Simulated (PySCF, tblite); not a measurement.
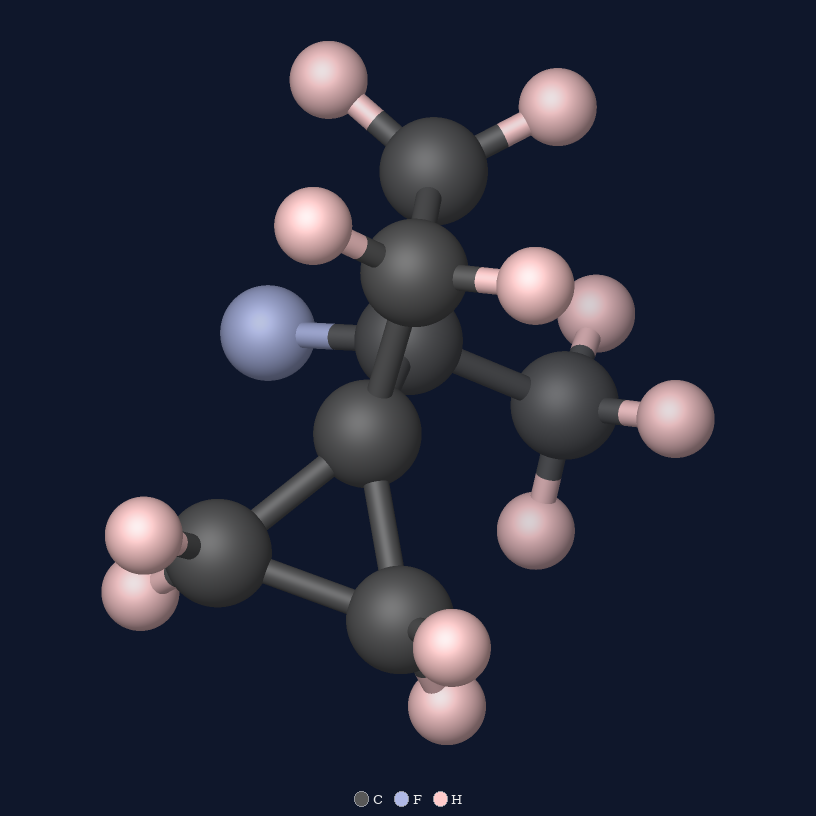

Ball-and-stick drawing of a structure. Every bond is drawn as one stick, whatever its order.

Computed geometry: GFN2-xTB optimisation. A GFN2-xTB frequency run at this geometry shows a minimum.

What is the molecular formula?

C₇H₁₁F, 19 atoms: 7 carbon, 11 hydrogen and 1 fluorine.

What is its SMILES?

C[C@]1(F)CCC12CC2

Name functional groups in it.

Among them: C–F bond.

The parts below concern this one geometry. Atoms keep their numbers from picture to picture.

Symmetry

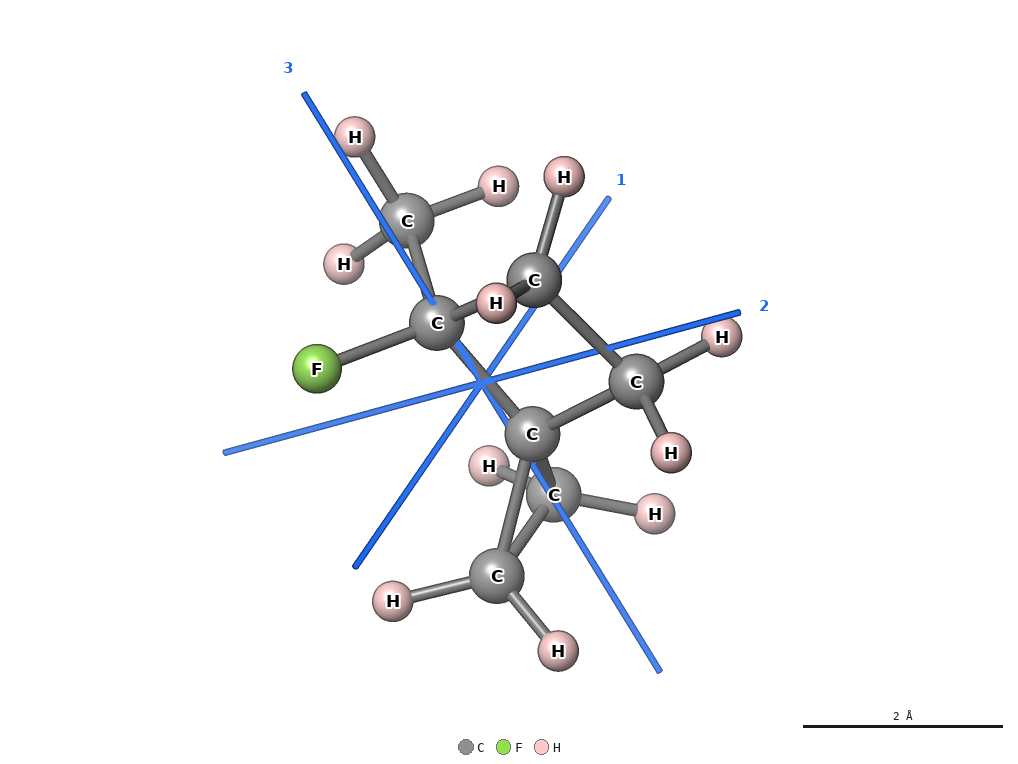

The three principal axes of inertia are drawn and numbered. Distant atoms are faded towards the background colour. A GFN2-xTB frequency run at this geometry shows a minimum. Masses are those of the most abundant isotopes; constants are for the rigid equilibrium geometry.

Which line is the a axis (least moment of inertia), which b and which c?

a is line 3, b is line 2, c is line 1; the moments are 183, 258, 296 u Å².

What kind of rotor is it, and what are its rotational constants in cm⁻¹?

An asymmetric top (C1): A = 0.0922, B = 0.0652, C = 0.0570 cm⁻¹. Ray's parameter κ is −0.53, nearer the prolate limit.

Ring current

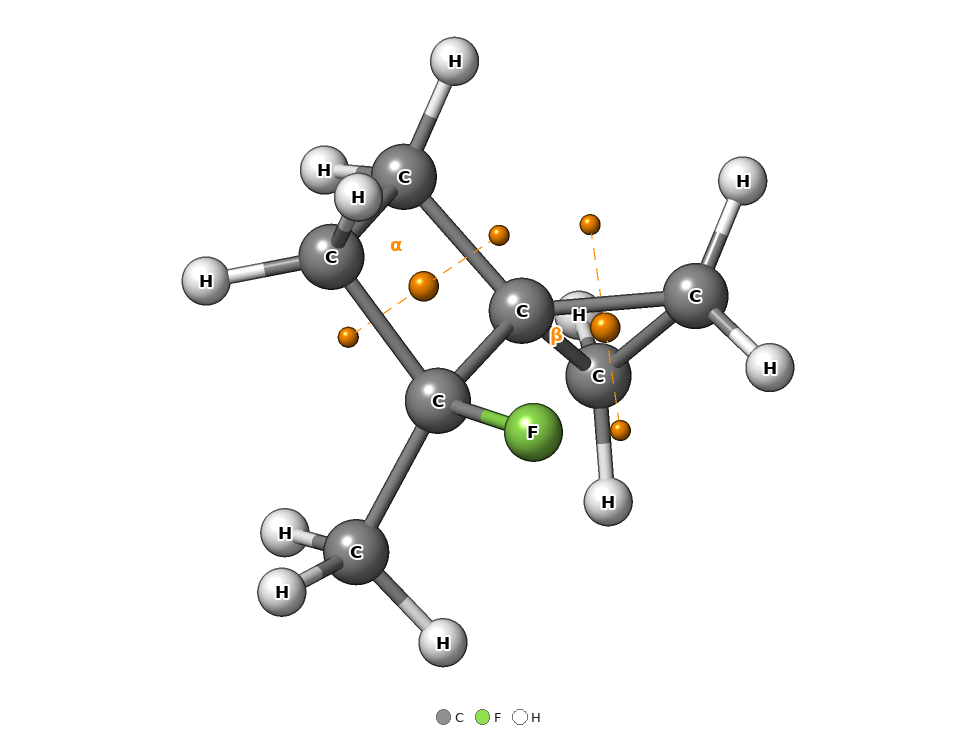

The small points mark where nucleus-independent chemical shifts (NICS) were computed: at the centre of each lettered ring and 1 Å above and below it. A GFN2-xTB frequency run at this geometry shows a minimum. Level of theory: GIAO PBE0/pcSseg-1 NMR shielding, non-relativistic, gas phase (PySCF 2.14.0).

Give NICS(0), NICS(1) and the out-of-plane component NICS(1)zz for each ring (means of the two sides).

```csv
ring,members,NICS(0),NICS(1),NICS(1)zz
α,C4,−0.8,−0.3,2.9
β,C3,−43.4,−8.6,−20.8
```

Values in ppm.

NMR shielding

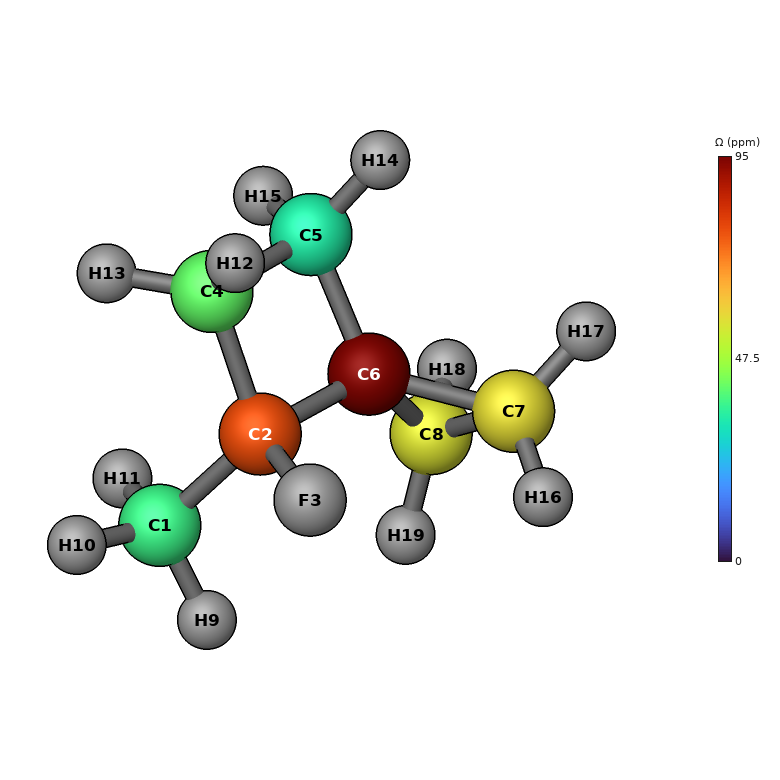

The C atoms are coloured by the span of their shielding tensor. A GFN2-xTB frequency run at this geometry shows a minimum. Level of theory: GIAO PBE0/pcSseg-1 NMR shielding, non-relativistic, gas phase (PySCF 2.14.0). Principal shieldings σ11 ≤ σ22 ≤ σ33, span Ω = σ33 − σ11, skew κ = 3(σiso − σ22)/Ω.

Which C atom has the most anisotropic shielding?

C6, with a span of 94 ppm.

Give the shielding tensors of the C atoms.

```tsv
atom	σ11	σ22	σ33	σiso	Ω	κ
C1	146.2	153.9	183.3	161.1	37.2	0.59
C2	60.8	66.0	138.5	88.4	77.6	0.87
C4	136.8	145.0	177.7	153.2	40.9	0.60
C5	148.7	157.1	182.5	162.8	33.8	0.50
C6	120.3	141.3	214.2	158.6	93.9	0.55
C7	142.7	176.0	200.1	172.9	57.4	−0.16
C8	146.4	176.7	202.4	175.1	56.0	−0.08
```

Shieldings and span in ppm.

Charges

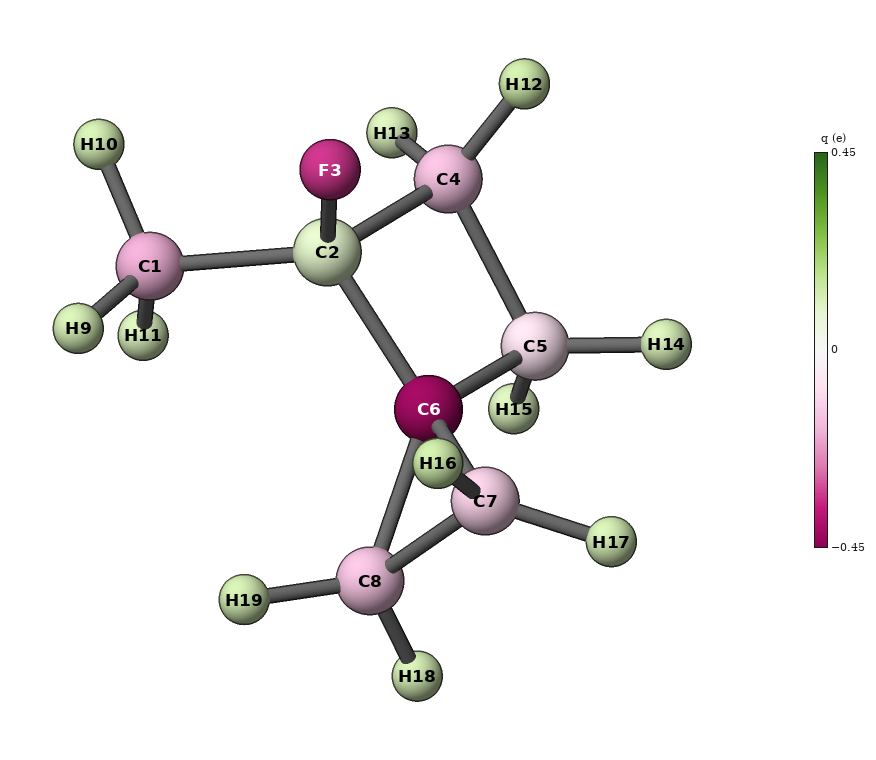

Atoms are coloured by their Mulliken charges. A GFN2-xTB frequency run at this geometry shows a minimum. Properties computed with PBE0/pcSseg-1, gas phase (PySCF 2.14.0).

Give the Mulliken charges atom by atom.

```json
{"atom": "C1", "value (e)": "−0.19"}
{"atom": "C2", "value (e)": "0.10"}
{"atom": "F3", "value (e)": "−0.33"}
{"atom": "C4", "value (e)": "−0.16"}
{"atom": "C5", "value (e)": "−0.08"}
{"atom": "C6", "value (e)": "−0.41"}
{"atom": "C7", "value (e)": "−0.12"}
{"atom": "C8", "value (e)": "−0.15"}
{"atom": "H9", "value (e)": "0.12"}
{"atom": "H10", "value (e)": "0.12"}
{"atom": "H11", "value (e)": "0.11"}
{"atom": "H12", "value (e)": "0.13"}
{"atom": "H13", "value (e)": "0.11"}
{"atom": "H14", "value (e)": "0.12"}
{"atom": "H15", "value (e)": "0.12"}
{"atom": "H16", "value (e)": "0.13"}
{"atom": "H17", "value (e)": "0.12"}
{"atom": "H18", "value (e)": "0.12"}
{"atom": "H19", "value (e)": "0.13"}
```

Electronic properties

A GFN2-xTB frequency run at this geometry shows a minimum. Properties computed with PBE0/pcSseg-1, gas phase (PySCF 2.14.0).

Estimate the dipole moment.

1.73 D.

What is the HOMO energy (Kohn–Sham orbital)?

−7.89 eV.

Estimate the HOMO–LUMO gap.

9.42 eV.

Mulliken values depend strongly on the basis set and can even reverse the polarity of a bond.

One of the runs behind this, the PBE0/pcSseg-1 NMR shielding run (19 atoms in its input), took 52 s (wall time) on one thread (processor not recorded).
